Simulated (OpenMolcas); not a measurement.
## Multiconfigurational calculation for Re⁶⁺ complex

System: Re⁶⁺ with 6 ligands (F; octahedron, 1.79 Å), with no charges around it.
Method: state-averaged SS-CASPT2, IPEA shift 0.25, imaginary shift 0.1 hartree, closed shells 5s 5p of the metal and the valence shells of the ligands correlated, active space 1 electron in the shell 5d, basis ANO-RCC-VTZP on the metal and ANO-RCC-VDZP on the ligands, DKH2 scalar Hamiltonian, spin-orbit coupling by RASSI with atomic mean-field integrals (OpenMolcas).

The input:
```
&GATEWAY
Coord
7

Re 0.0 0.0 0.0
F 1.790000 0.000000 0.000000
F 0.000000 1.790000 0.000000
F -1.790000 0.000000 0.000000
F 0.000000 -1.790000 0.000000
F 0.000000 0.000000 1.790000
F 0.000000 0.000000 -1.790000
Basis=Re.ANO-RCC-VTZP,F.ANO-RCC-VDZP
Group=XYZ
NoMove
AngMom=0.0 0.0 0.0
AMFI
RICD
&SEWARD
&RASSCF
FileOrb=start.orb
Symmetry=1
Spin=2
nActEl=1 0 0
Inactive=30 34
Ras2=5 0
CIRoot=5 5 1
SDav=5
CIMx=300
Iter=150 100
PrWF=0.3
OrbListing=Nothing
MaxOrb=0
LevShft=1.0
>>> COPY $Project.JobIph JOB001
&RASSI
NrOfJobIphs=1 5
1 2 3 4 5
IphNames
JOB001
EJob
SpinOrbit
DIPRint=1.0
SOCoupling=1000.0
Subsets=2
Property=9
'ANGMOM' 1 'ANGMOM' 2 'ANGMOM' 3 'MLTPL  1' 1 'MLTPL  1' 2 'MLTPL  1' 3
'AMFI' 1 'AMFI' 2 'AMFI' 3
SOProperty=3
'ANGMOM' 1 'ANGMOM' 2 'ANGMOM' 3
>>> COPY JOB001 $Project.JobIph
&CASPT2
Multistate=5 1 2 3 4 5
NoMult
Frozen=17 19
IPEA=0.25
Imaginary=0.1
MaxIter=60
WThr=0.0 0.3 0.05
PrWF=0.5
NoMix
```

The file start.orb holds starting orbitals from an earlier step. A driver script formed the levels outside the program, from RASSI's spin-orbit matrix and the CASPT2 energies (for multi-state variants, the effective Hamiltonian), averaged over the components of each term or state. The log and the time are those of the CASPT2 step.

Hardware: 1 thread of Arm Neoverse V1, 24 GiB of memory available, shared host.

Launched with:
```bash
OMP_NUM_THREADS=1 MOLCAS_MEM=2457 MOLCAS_PROJECT=a pymolcas a.inp > a.log  # once for each step of the input, in one work folder
```

Output (extracts):
```
--- CASPT2 ---
Orbital specifications:
      -----------------------

      Symmetry species                           1   2
                                                ag  au
      Frozen orbitals                           17  19
      Inactive orbitals                         13  15
      Active orbitals                            5   0
      Secondary orbitals                        58  61
      Deleted orbitals                           0   0
      Number of basis functions                 93  95
Type of calculation                        SS-CASPT2
      Fock operator                              state-specific
      IPEA shift                                 0.25
      Real shift                                 0.00
      Imaginary shift                            0.10
      The input orbitals will be transformed to quasi-canonical
Reference energy:      -17274.0226050846
      E2 (Non-variational):      -1.7443142887
      Shift correction:          -0.0015503730
      E2 (Variational):          -1.7458646617
      Total energy:          -17275.7684697463
      Residual norm:              0.0000000644
      Reference weight:           0.69029
      Contributions to the CASPT2 correlation energy
      Active & Virtual Only:          0.0000000025
      One Inactive Excited:          -0.0789902074
      Two Inactive Excited:          -1.6653240838
Reference energy:      -17274.0226050845
      E2 (Non-variational):      -1.7443016441
      Shift correction:          -0.0015501507
      E2 (Variational):          -1.7458517949
      Total energy:          -17275.7684568794
      Residual norm:              0.0000000642
      Reference weight:           0.69030
      Contributions to the CASPT2 correlation energy
      Active & Virtual Only:          0.0000000025
      One Inactive Excited:          -0.0789872776
      Two Inactive Excited:          -1.6653143691
::    CASPT2 Root  1     Total energy: -17275.76846975
::    CASPT2 Root  2     Total energy: -17275.76845688
::    CASPT2 Root  3     Total energy: -17275.76845708
::    CASPT2 Root  4     Total energy: -17275.53569528
::    CASPT2 Root  5     Total energy: -17275.53569325
```

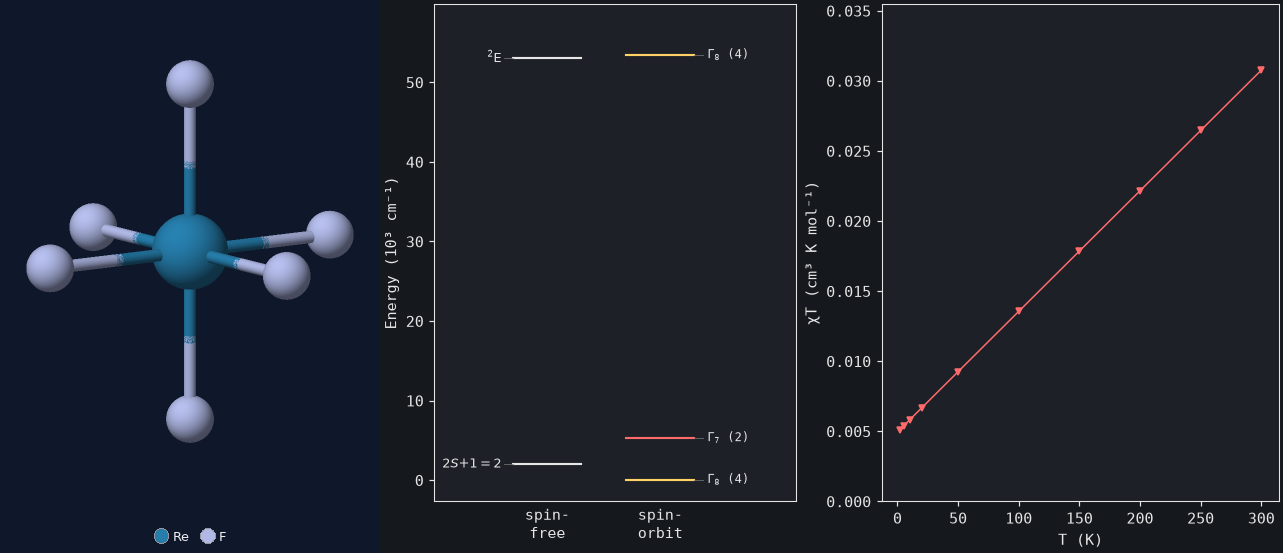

Fig. 1: Re⁶⁺ (5d) with 6 ligands, F⁻, at 1.79 Å (arrangement: octahedron, Oh), and its levels and susceptibility. Labels give the representation in O, Td, D4 or D3 as the site allows (double group for half-integer spin) where it could be assigned and, in brackets, the degeneracy; spin-free states, where drawn, share the zero of the spin-orbit levels. Powder susceptibility by Van Vleck's formula. The ground level is Γ₈, 4-fold degenerate, 100 % from states of spin multiplicity 2. The next level lies at 5,250 cm⁻¹ (Γ₇). χT is 0.00513 cm³ K mol⁻¹ at 2 K and 0.0308 at 300 K, an effective moment of 0.50 μB.

Summary:

- outcome: converged
- energy of the lowest spin-free term: −17275.76846 hartree
- energy of the lowest spin-orbit level: −17275.77745 hartree
- CASPT2 correlation energy: −1.7459 hartree
- largest spread among components of a term: 2.8 cm⁻¹
- lowest reference weight: 0.686
- wall time: 38 s
- peak memory: 0.65 GiB

Notes:

Limits: covalent bonds, ligand orbitals missing from the active space; distances are set from ionic radii, not optimised.
